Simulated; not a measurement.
Input of the run:

```
crystal:
  lattice:
    - [4.1955359922, 0.0, 0.0]
    - [0.0, 5.1610552027, 0.0]
    - [0.0, 0.0, 24.833143426]
  atoms:
    - { symbol: Ra, position: [0.25, 0.5, 0.3024705559] }
    - { symbol: Si, position: [0.75, 0.0, 0.3464212031] }
    - { symbol: Si, position: [0.25, 0.0, 0.4022588085] }
    - { symbol: Ra, position: [0.75, 0.5, 0.4451740674] }
    - { symbol: Ra, position: [0.25, 0.0, 0.5548261145] }
    - { symbol: Si, position: [0.75, 0.5, 0.5977411155] }
    - { symbol: Si, position: [0.25, 0.5, 0.6535786875] }
    - { symbol: Ra, position: [0.75, 0.0, 0.6975294476] }
basis:
  ecutwfc: 600
  ecutrho_ratio: 5
kpoints:
  mp_grid: { grid: [8, 7, 1] }
  band_path:
    path: [[0.5, 0, 0], [0, 0, 0], [0, 0.5, 0], [0.5, 0.5, 0], [0, 0, 0]]
    npoints: 12
hamiltonian:
  xc: pbe
scf:
  occupations: { method: gaussian, width: 0.1 }
  n_extra_bands: 22
output:
  forces: true
  eigenvalues: true
  populations: true
  fatbands: true
  write_density: true
  write_potential: true
  elf: true
  volumetric_format: npy
efield:
  axis: 3
  dipole_correction: true
  ramp_width: 0.04
```

Launched with:
```bash
dft run input.yaml --threads 2 --pin off --max-ram 5632MiB --backend cpu --events-out ev --progress --plain --runs-dir out
```

Predict the main features of the band structure. The path is X–Γ–Y–S–Γ.

A metal: bands cross the Fermi level along this path. Bands cross the Fermi level on X–Γ, Γ–Y and S–Γ, and not on Y–S. At S the nearest levels lie 1.11 eV below and 1.06 eV above the Fermi level.

Spin-orbit coupling is left out, which matters for Ra.

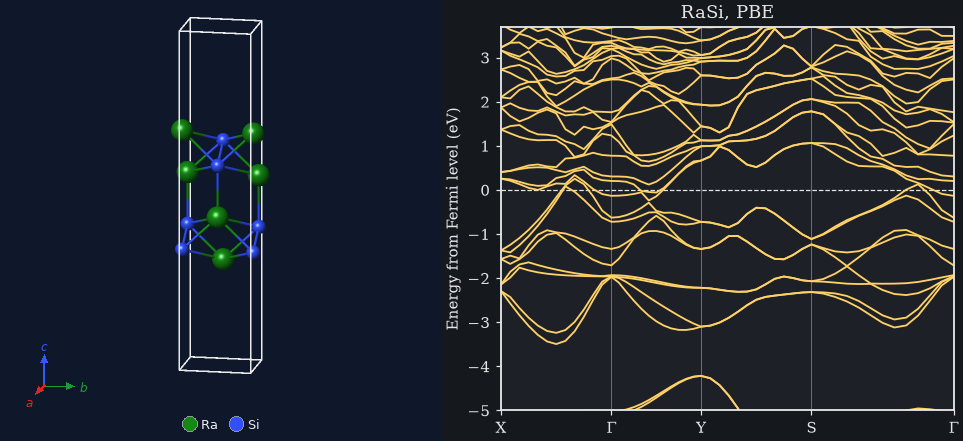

Band structure, beside the structure. Energies are counted from the Fermi level.

The PBE single point behind this (8 atoms in its input) took 6.6 min on 2 threads of Arm Neoverse V1, with a peak memory of 3.1 GiB. The host was shared, so the time is rough. The program was a development build.
